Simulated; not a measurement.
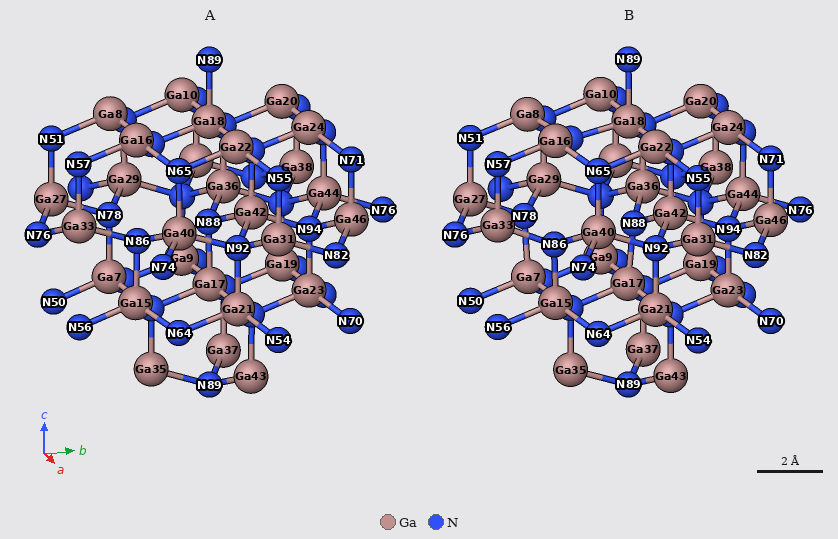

Two geometries of a defect cell of composition Ga$_{47}$N$_{48}$, drawn at one scale. One is the start of a relaxation, the other its converged end. A ball-and-stick model of the atoms within 5.8 Å of the atom that moves most (axes of the cell of the calculation (origin shifted)), seen slightly off an axis.

Computed with an electronic-structure code, DFT, PBEsol, PAW, plane waves. Set-up: plane-wave cutoff 420 eV; k-point mesh 1 × 1 × 1; mesh shifted by (0.25, 0.25, 0.25); collinear spin; atoms relaxed in a fixed cell; force threshold 0.03 eV/Å; at most 80 steps.

Question: Which one is relaxed?

Answer: Structure B is the relaxed one. The largest move is that of an N atom, 0.22 Å along [0 3 −1]. By element the largest moves are N 0.22 Å, Ga 0.06 Å. The cell doesn't change. Some distances before and after: Ga–N 2.019 → 1.907 Å, Ga–N 1.993 → 1.910 Å, Ga–N 1.980 → 1.901 Å, Ga–N 1.999 → 1.939 Å. Among the angles between lasting bonds that change: N–Ga–N 106.7° → 115.1°, Ga–N–Ga 106.6° → 114.0°, N–Ga–N 108.8° → 115.1°. The energy falls by 1.424 eV per cell of the calculation in 3 geometry steps. The largest force component goes from 1.6 to 0.022 eV/Å.

Cost: the PBEsol relaxation behind this (95 atoms in its input) needed 11 s of wall time on one NVIDIA GB300 GPU, with 8 threads of Arm Neoverse V2. The host was shared, and the program was a development build.
